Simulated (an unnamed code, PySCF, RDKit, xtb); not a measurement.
# Isomers of C5H8OSe, a sample narrowed down, part 2 of 3

A sample of isomers of C5H8OSe is drawn. Aim: find which of them has the lowest free energy at 298.15 K, then its properties. The sample is small against all isomers, and the most stable one of this formula need not be in it.

xtb, the unnamed code and PySCF; isolated molecules. Earlier steps stand in the parts before.

**5. Relaxing the best candidates**

3 candidates are relaxed at B3LYP/def2-SVP (chosen among the lowest in one piece, one conformer a pattern). The first, c949b:

input.yaml reads:

```yaml
crystal:
  periodic: [false, false, false]
  atoms:
    - {symbol: C, position_ang: [-0.581321, -0.126766, 1.024080]}
    - {symbol: C, position_ang: [-1.042838, -1.570449, 0.947561]}
    - {symbol: C, position_ang: [-0.545854, -2.275885, -0.301540]}
    - {symbol: C, position_ang: [-1.364858, -1.842166, -1.495343]}
    - {symbol: C, position_ang: [-2.816556, -1.580582, -1.150104]}
    - {symbol: O, position_ang: [-0.941294, -1.722307, -2.611597]}
    - {symbol: Se, position_ang: [-3.033093, -1.680186, 0.792525]}
    - {symbol: H, position_ang: [-0.866993, 0.415885, 0.124705]}
    - {symbol: H, position_ang: [-1.023233, 0.370277, 1.885004]}
    - {symbol: H, position_ang: [0.502684, -0.084131, 1.119156]}
    - {symbol: H, position_ang: [-0.769501, -2.111435, 1.856309]}
    - {symbol: H, position_ang: [-0.690597, -3.357080, -0.206617]}
    - {symbol: H, position_ang: [0.512631, -2.087469, -0.484989]}
    - {symbol: H, position_ang: [-3.120989, -0.599949, -1.521662]}
    - {symbol: H, position_ang: [-3.450297, -2.329115, -1.629908]}
basis:
  gaussian:
    orbitals: def2-SVP
hamiltonian:
  xc: {name: B3LYP}
scf:
  lower_state_search: off
relax:
  f_tol: 0.006
```

Run with:

```bash
dft run input.yaml --threads 4 --pin off --max-ram 7830MiB --events-out events.jsonl --progress --plain --runs-dir runs
```

Log:

```text
Warning: RAYON_NUM_THREADS=4 ignored (pool sized by the plan → 4); use --threads N
The last accepted step is kept in runs//last_step.txt (removed where the run ends without a failure and the disk answers)
Functional definition: B3LYP
  name "B3LYP"
  parameter a0 = 0.2
  parameter ax = 0.72
  parameter ac = 0.81
  exchange = (1 - a0 - ax)*slater_x + ax*b88_x + a0*exact_x
  correlation = (1 - ac)*vwn_rpa_c + ac*lyp_c
these checks for a lower state are left out or cut short: stability, starts, cluster_reference, orbital_swaps, neighbouring_geometries, increment
1735 factors; integrals over basis functions are off by at most 3.7e-4 eV
mean field evaluation 1: about -72688.4001 eV, gradient 6.9e1 eV
mean field evaluation 2: about -72676.4499 eV, gradient 9.9e1 eV
mean field evaluation 4: about -72699.4829 eV, gradient 7.8e0 eV
mean field evaluation 8: about -72699.6377 eV, gradient 6.3e-1 eV
mean field evaluation 16: about -72699.6385 eV, gradient 5.6e-5 eV
mean field -72699.63852874 eV, -2671.6624383463 hartree, gradient 8.6e-6 eV, S^2 0.000000; 0 other end points of the search recorded, 0 dependent functions left out
the calculation of the forces begins
reference -72699.63877900 eV, -2671.6624475432 hartree; 40, 40 occupied and 116, 116 virtual orbitals, 1735 factors
relax step   1: F+E_penalty+E_count = -72699.63852874 eV  Δ(F+E_penalty+E_count) = +0.000e0 eV  max|allowed force component| = 5.654e-1 eV/Å  Δτ_max = 0.0000 Å  (16 SCF iters, accepted)
these checks for a lower state are left out or cut short: stability, starts, cluster_reference, orbital_swaps, neighbouring_geometries, increment
1735 factors; integrals over basis functions are off by at most 3.8e-4 eV
mean field -72699.68388533 eV, -2671.6641051702 hartree, gradient 1.9e-6 eV, S^2 0.000000; 0 other end points of the search recorded, 0 dependent functions left out
the calculation of the forces begins
reference -72699.68413727 eV, -2671.6641144290 hartree; 40, 40 occupied and 116, 116 virtual orbitals, 1735 factors
relax step   2: F+E_penalty+E_count = -72699.68388533 eV  Δ(F+E_penalty+E_count) = -4.536e-2 eV  max|allowed force component| = 1.743e-1 eV/Å  Δτ_max = 0.0867 Å  (21 SCF iters, accepted)
these checks for a lower state are left out or cut short: stability, starts, cluster_reference, orbital_swaps, neighbouring_geometries, increment
1735 factors; integrals over basis functions are off by at most 3.9e-4 eV
mean field evaluation 32: about -72699.6892 eV, gradient 2.6e-6 eV
mean field -72699.68918478 eV, -2671.6642999214 hartree, gradient 2.6e-6 eV, S^2 0.000000; 0 other end points of the search recorded, 0 dependent functions left out
the calculation of the forces begins
reference -72699.68943727 eV, -2671.6643092005 hartree; 40, 40 occupied and 116, 116 virtual orbitals, 1735 factors
relax step   3: F+E_penalty+E_count = -72699.68918478 eV  Δ(F+E_penalty+E_count) = -5.299e-3 eV  max|allowed force component| = 1.094e-1 eV/Å  Δτ_max = 0.0314 Å  (20 SCF iters, accepted)
[... from here on, the SCF cycles and remarks between the steps are left out ...]
relax step   4: F+E_penalty+E_count = -72699.69024534 eV  Δ(F+E_penalty+E_count) = -1.061e-3 eV  max|allowed force component| = 5.841e-2 eV/Å  Δτ_max = 0.0249 Å  (20 SCF iters, accepted)
relax step   5: F+E_penalty+E_count = -72699.69099667 eV  Δ(F+E_penalty+E_count) = -7.513e-4 eV  max|allowed force component| = 4.322e-2 eV/Å  Δτ_max = 0.0279 Å  (20 SCF iters, accepted)
relax step   6: F+E_penalty+E_count = -72699.69105750 eV  Δ(F+E_penalty+E_count) = -6.083e-5 eV  max|allowed force component| = 2.647e-2 eV/Å  Δτ_max = 0.0063 Å  (15 SCF iters, accepted)
relax step   7: F+E_penalty+E_count = -72699.69138190 eV  Δ(F+E_penalty+E_count) = -3.244e-4 eV  max|allowed force component| = 2.505e-2 eV/Å  Δτ_max = 0.0270 Å  (20 SCF iters, accepted)
relax step   8: F+E_penalty+E_count = -72699.69161966 eV  Δ(F+E_penalty+E_count) = -2.378e-4 eV  max|allowed force component| = 1.651e-2 eV/Å  Δτ_max = 0.0164 Å  (21 SCF iters, accepted)
relax step   9: F+E_penalty+E_count = -72699.69188410 eV  Δ(F+E_penalty+E_count) = -2.644e-4 eV  max|allowed force component| = 3.848e-2 eV/Å  Δτ_max = 0.0361 Å  (20 SCF iters, accepted)
relax step  10: F+E_penalty+E_count = -72699.69199446 eV  Δ(F+E_penalty+E_count) = -1.104e-4 eV  max|allowed force component| = 5.122e-2 eV/Å  Δτ_max = 0.0211 Å  (20 SCF iters, accepted)
relax step  11: F+E_penalty+E_count = -72699.69210137 eV  Δ(F+E_penalty+E_count) = -1.069e-4 eV  max|allowed force component| = 4.322e-2 eV/Å  Δτ_max = 0.0226 Å  (20 SCF iters, accepted)
relax step  12: F+E_penalty+E_count = -72699.69212793 eV  Δ(F+E_penalty+E_count) = -2.656e-5 eV  max|allowed force component| = 1.796e-2 eV/Å  Δτ_max = 0.0088 Å  (15 SCF iters, accepted)
relax step  13: F+E_penalty+E_count = -72699.69210528 eV  Δ(F+E_penalty+E_count) = +2.264e-5 eV  max|allowed force component| = 3.227e-2 eV/Å  Δτ_max = 0.0056 Å  (14 SCF iters, rejected (line search))
these checks for a lower state are left out or cut short: stability, starts, cluster_reference, orbital_swaps, neighbouring_geometries, increment
1735 factors; integrals over basis functions are off by at most 3.8e-4 eV
mean field -72699.69213872 eV, -2671.6644084769 hartree, gradient 1.1e-6 eV, S^2 0.000000; 0 other end points of the search recorded, 0 dependent functions left out
the calculation of the forces begins
reference -72699.69239032 eV, -2671.6644177230 hartree; 40, 40 occupied and 116, 116 virtual orbitals, 1735 factors
relax step  14: F+E_penalty+E_count = -72699.69213872 eV  Δ(F+E_penalty+E_count) = -1.080e-5 eV  max|allowed force component| = 1.638e-3 eV/Å  Δτ_max = 0.0012 Å  (14 SCF iters, accepted)
Total energy: -72699.69239032 eV, -2671.6644177230 hartree
Atom 0 at    -0.507519    -0.114621     1.098520 Å, force    -0.000322    -0.000587     0.000024 eV/Å
Atom 1 at    -1.058475    -1.528541     0.938444 Å, force     0.000735    -0.000122    -0.000932 eV/Å
Atom 2 at    -0.559280    -2.241529    -0.318584 Å, force    -0.000144     0.000350     0.000755 eV/Å
Atom 3 at    -1.394802    -1.828570    -1.528030 Å, force    -0.000892    -0.000377     0.001100 eV/Å
Atom 4 at    -2.881437    -1.645977    -1.197832 Å, force    -0.000572     0.000169     0.000476 eV/Å
Atom 5 at    -0.956096    -1.662939    -2.638185 Å, force     0.000090     0.000139    -0.001435 eV/Å
Atom 6 at    -3.064565    -1.550698     0.762518 Å, force    -0.000030     0.000613    -0.001638 eV/Å
Atom 7 at    -0.729142     0.508474     0.216919 Å, force    -0.000343     0.000571     0.000009 eV/Å
Atom 8 at    -0.938586     0.386097     1.978050 Å, force     0.000077     0.000471     0.000107 eV/Å
Atom 9 at     0.589361    -0.143004     1.224717 Å, force    -0.000055    -0.000328     0.000211 eV/Å
Atom 10 at    -0.846558    -2.124567     1.837144 Å, force     0.000341    -0.000227     0.000011 eV/Å
Atom 11 at    -0.689295    -3.333697    -0.208748 Å, force     0.000007    -0.000518     0.000017 eV/Å
Atom 12 at     0.503132    -2.048174    -0.532150 Å, force     0.000824    -0.000099     0.000567 eV/Å
Atom 13 at    -3.256494    -0.742811    -1.699447 Å, force    -0.000204     0.000844     0.000670 eV/Å
Atom 14 at    -3.442353    -2.510801    -1.585756 Å, force     0.000489    -0.000900     0.000059 eV/Å
Dipole moment:     0.081861    -0.081840     0.338128 e Å
Checks for a lower state left out: stability, starts, cluster_reference, orbital_swaps, neighbouring_geometries, increment
```

Wall time 43 s (4 threads of Arm Neoverse V1, shared host); peak memory 0.45 GiB.

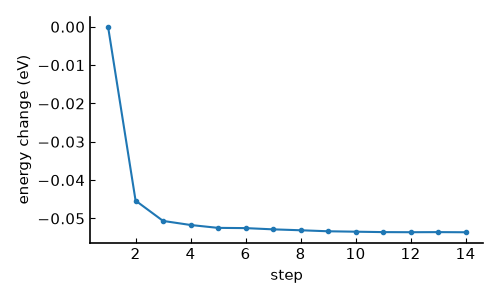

Energy along the run, all evaluated steps.

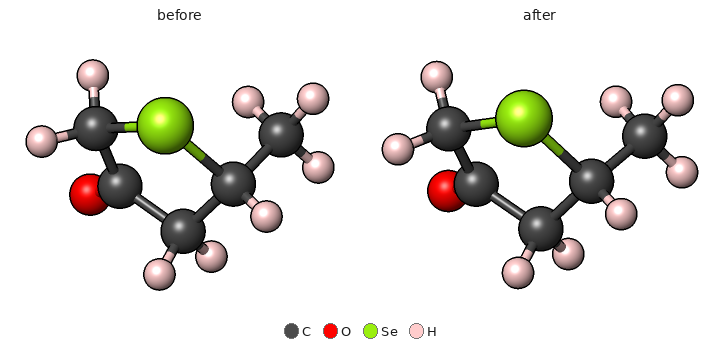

Before and after, at one scale.

After the run. Bond lengths: C1–C2 1.526 Å, C2–C3 1.529 Å, C3–C4 1.527 Å, C4–C5 1.534 Å, C4–O6 1.205 Å, C2–Se7 2.014 Å, C5–Se7 1.971 Å, C1–H8 1.102 Å, C1–H9 1.100 Å, C1–H10 1.104 Å, C2–H11 1.099 Å, C3–H12 1.105 Å, C3–H13 1.101 Å, C5–H14 1.099 Å, C5–H15 1.101 Å. Some angles: C1–C2–C3 113.6°, C1–C2–Se7 112.3°, C3–C2–Se7 104.4°, C2–C3–C4 110.3°, C3–C4–C5 113.1°, C3–C4–O6 124.6°, C5–C4–O6 122.3°, C4–C5–Se7 108.1°, C2–Se7–C5 89.7°, C1–C2–H11 110.3°.

**6. The relaxed candidates**

| label | spin | r2SCAN-D4/def2-SVP (kcal/mol) | B3LYP/def2-SVP, relaxed (kcal/mol) | time |
| --- | --- | --- | --- | --- |
| c052a | singlet | 0.8 | 0.0 | 35 s |
| c949b | singlet | 0.0 | 0.3 | 43 s |
| c506b | singlet | 21.5 | 17.7 | 36 s |

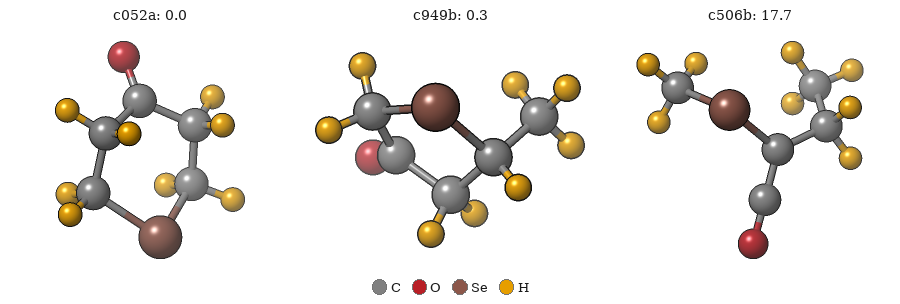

The relaxed structures, with energies at B3LYP/def2-SVP in kcal/mol.

**7. Vibrations and thermal terms**

The lowest few in one piece go on as finalists. In this search the thermal terms come from GFN2-xTB at its own nearest minimum. The first, c052a:

start.xyz reads:

```xyz
15
c052a
C     -2.049393    -1.784872    -0.125199
C     -2.833208    -1.011280    -1.182899
C     -1.963921    -0.181787    -2.135665
C      0.098191    -2.087759    -1.509137
C     -0.963092    -2.739792    -0.614705
O     -2.298983    -1.667361     1.053774
Se    -0.663867    -1.276434    -3.138699
H     -3.540836    -0.360799    -0.644200
H     -3.417106    -1.741732    -1.770655
H     -1.410188     0.597331    -1.589134
H     -2.583708     0.319791    -2.892983
H      0.652265    -1.308952    -0.962507
H      0.827929    -2.833497    -1.856423
H     -0.494119    -3.176808     0.281477
H     -1.457257    -3.553182    -1.175197
```

Run with:

```bash
xtb start.xyz --gfn 2 --ohess tight
```

Log, cut to the lines that bear on the results:

```text
[...]
         ::                     SUMMARY                     ::
         :::::::::::::::::::::::::::::::::::::::::::::::::::::
         :: total energy             -22.012122477148 Eh    ::
         :: gradient norm              0.000031798942 Eh/a0 ::
         :: HOMO-LUMO gap              2.849054504522 eV    ::
         ::.................................................::
         :: SCC energy               -22.249143693496 Eh    ::
         :: -> isotropic ES            0.026559258978 Eh    ::
         :: -> anisotropic ES          0.001156833242 Eh    ::
         :: -> anisotropic XC          0.008977098333 Eh    ::
         :: -> dispersion             -0.011708171137 Eh    ::
         :: repulsion energy           0.237021216348 Eh    ::
         :: add. restraining           0.000000000000 Eh    ::
         :: total charge               0.000000000000 e     ::
         :::::::::::::::::::::::::::::::::::::::::::::::::::::
[...]
          | TOTAL ENERGY              -22.012122477149 Eh   |
          | TOTAL ENTHALPY            -21.885234041091 Eh   |
          | TOTAL FREE ENERGY         -21.925992918041 Eh   |
          | GRADIENT NORM               0.000031770730 Eh/α |
[...]
```

**8. Thermal terms of the finalists**

As xtb prints them, at 298.15 K, with its own treatment of low modes:

| label | SMILES | spin | lowest mode (cm⁻¹) | zero-point (kcal/mol) | G − E (kcal/mol) |
| --- | --- | --- | --- | --- | --- |
| c052a | O=C1CC[Se]CC1 | singlet | 70 | 74.5 | 54.0 |
| c949b | C[C@@H]1CC(=O)C[Se]1 | singlet | 55 | 73.7 | 53.0 |
| c506b | CCC(=C=O)[Se]C | singlet | 45 | 72.1 | 49.3 |

**9. Last filter: a higher level**

Single points at CCSD(T)/def2-SVP + MP2/def2-TZVPP - MP2/def2-SVP on the refined geometries decide the order.

c052a, CCSD(T)/def2-SVP:

input.yaml reads:

```yaml
crystal:
  periodic: [false, false, false]
  atoms:
    - {symbol: C, position_ang: [-2.049393, -1.784872, -0.125199]}
    - {symbol: C, position_ang: [-2.833208, -1.011280, -1.182899]}
    - {symbol: C, position_ang: [-1.963921, -0.181787, -2.135665]}
    - {symbol: C, position_ang: [0.098191, -2.087759, -1.509137]}
    - {symbol: C, position_ang: [-0.963092, -2.739792, -0.614705]}
    - {symbol: O, position_ang: [-2.298983, -1.667361, 1.053774]}
    - {symbol: Se, position_ang: [-0.663867, -1.276434, -3.138699]}
    - {symbol: H, position_ang: [-3.540836, -0.360799, -0.644200]}
    - {symbol: H, position_ang: [-3.417106, -1.741732, -1.770655]}
    - {symbol: H, position_ang: [-1.410188, 0.597331, -1.589134]}
    - {symbol: H, position_ang: [-2.583708, 0.319791, -2.892983]}
    - {symbol: H, position_ang: [0.652265, -1.308952, -0.962507]}
    - {symbol: H, position_ang: [0.827929, -2.833497, -1.856423]}
    - {symbol: H, position_ang: [-0.494119, -3.176808, 0.281477]}
    - {symbol: H, position_ang: [-1.457257, -3.553182, -1.175197]}
basis:
  gaussian: {orbitals: def2-SVP}
correlation: {method: ccsd_t, frozen_orbitals: {Se: 9, H: 0, C: 1, O: 1}}
```

Run with:

```bash
dft run input.yaml --threads 4 --pin off --max-ram 7830MiB --events-out events.jsonl --progress --plain --runs-dir runs
```

Log, cut to the lines that bear on the results:

```text
Warning: RAYON_NUM_THREADS=4 ignored (pool sized by the plan → 4); use --threads N
Functional definition: HF
  name "HF"
[...]
1587 factors; integrals over basis functions are off by at most 1.2e-3 eV
[...]
mean field -72605.45597337 eV, -2668.2012932756 hartree, gradient 1.6e-6 eV, S^2 0.000000; 0 other end points of the search recorded, 0 dependent functions left out
15 core orbitals not correlated: weight in the atoms' cores, before any rotation towards them, 1.000 or more for the frozen orbitals, at most 0.000 for the correlated occupied ones
reference -72605.45597337 eV, -2668.2012932756 hartree; 25, 25 occupied and 116, 116 virtual orbitals, 1587 factors
second order -29.96685900 eV of doubles, -0.00000000 eV of singles
cycle   1  -30.39619545 eV  change   -4.3e-1 eV  update   1.3e-1
[...]
cycle   9  -31.38739992 eV  change   -2.1e-5 eV  update   2.9e-5
perturbative correction -1.06631422 eV, -0.0391863247 hartree
Total energy: -72637.90968750 eV, -2669.3939452722 hartree
```

It took 62 s on 4 threads of Arm Neoverse V1, shared host; peak memory 1.6 GiB.

**10. c052a at MP2/def2-TZVPP**

Edit input.yaml of step 9 so:

```diff
@@ -19,3 +19,6 @@
 basis:
-  gaussian: {orbitals: def2-SVP}
-correlation: {method: ccsd_t, frozen_orbitals: {Se: 9, H: 0, C: 1, O: 1}}
+  gaussian:
+    orbitals: def2-TZVPP
+correlation:
+  method: mp2
+  frozen_orbitals: {Se: 9, H: 0, C: 1, O: 1}
```

Run with:

```bash
dft run input.yaml --threads 4 --pin off --max-ram 7830MiB --events-out events.jsonl --progress --plain --runs-dir runs
```

Log, cut to the lines that bear on the results:

```text
Warning: RAYON_NUM_THREADS=4 ignored (pool sized by the plan → 4); use --threads N
[... 2 set-up lines as earlier in the session ...]
[...]
2111 factors; integrals over basis functions are off by at most 8.8e-4 eV
[...]
mean field -72621.87667101 eV, -2668.8047427836 hartree, gradient 1.3e-6 eV, S^2 0.000000; 0 other end points of the search recorded, 0 dependent functions left out
15 core orbitals not correlated: weight in the atoms' cores, before any rotation towards them, 1.000 or more for the frozen orbitals, at most 0.000 for the correlated occupied ones
reference -72621.87667101 eV, -2668.8047427836 hartree; 25, 25 occupied and 306, 306 virtual orbitals, 2111 factors
second order -36.33812272 eV of doubles, -0.00000000 eV of singles
Total energy: -72658.21479373 eV, -2670.1401441627 hartree
```

It took 27 s on 4 threads of Arm Neoverse V1, shared host; peak memory 1.4 GiB.

**11. c949b at CCSD(T)/def2-SVP**

input.yaml reads:

```yaml
crystal:
  periodic: [false, false, false]
  atoms:
    - {symbol: C, position_ang: [-0.507519, -0.114621, 1.098520]}
    - {symbol: C, position_ang: [-1.058475, -1.528541, 0.938444]}
    - {symbol: C, position_ang: [-0.559280, -2.241529, -0.318584]}
    - {symbol: C, position_ang: [-1.394802, -1.828570, -1.528030]}
    - {symbol: C, position_ang: [-2.881437, -1.645977, -1.197832]}
    - {symbol: O, position_ang: [-0.956096, -1.662939, -2.638185]}
    - {symbol: Se, position_ang: [-3.064565, -1.550698, 0.762518]}
    - {symbol: H, position_ang: [-0.729142, 0.508474, 0.216919]}
    - {symbol: H, position_ang: [-0.938586, 0.386097, 1.978050]}
    - {symbol: H, position_ang: [0.589361, -0.143004, 1.224717]}
    - {symbol: H, position_ang: [-0.846558, -2.124567, 1.837144]}
    - {symbol: H, position_ang: [-0.689295, -3.333697, -0.208748]}
    - {symbol: H, position_ang: [0.503132, -2.048174, -0.532150]}
    - {symbol: H, position_ang: [-3.256494, -0.742811, -1.699447]}
    - {symbol: H, position_ang: [-3.442353, -2.510801, -1.585756]}
basis:
  gaussian:
    orbitals: def2-SVP
correlation:
  method: ccsd_t
  frozen_orbitals: {Se: 9, H: 0, C: 1, O: 1}
```

Run with:

```bash
dft run input.yaml --threads 4 --pin off --max-ram 7830MiB --events-out events.jsonl --progress --plain --runs-dir runs
```

Log, cut to the lines that bear on the results:

```text
Warning: RAYON_NUM_THREADS=4 ignored (pool sized by the plan → 4); use --threads N
[... 2 set-up lines as earlier in the session ...]
[...]
1584 factors; integrals over basis functions are off by at most 1.3e-3 eV
[...]
mean field -72605.42438639 eV, -2668.2001324757 hartree, gradient 2.1e-6 eV, S^2 0.000000; 0 other end points of the search recorded, 0 dependent functions left out
15 core orbitals not correlated: weight in the atoms' cores, before any rotation towards them, 1.000 or more for the frozen orbitals, at most 0.000 for the correlated occupied ones
reference -72605.42438639 eV, -2668.2001324757 hartree; 25, 25 occupied and 116, 116 virtual orbitals, 1584 factors
second order -30.02520364 eV of doubles, -0.00000000 eV of singles
cycle   1  -30.41275224 eV  change   -3.9e-1 eV  update   1.3e-1
[...]
cycle   9  -31.41816490 eV  change   -2.0e-5 eV  update   5.0e-5
perturbative correction -1.07996979 eV, -0.0396881577 hartree
Total energy: -72637.92252108 eV, -2669.3944168975 hartree
```

It took 65 s on 4 threads of Arm Neoverse V1, shared host; peak memory 1.6 GiB.

(Part 2 of 3 ends here.)
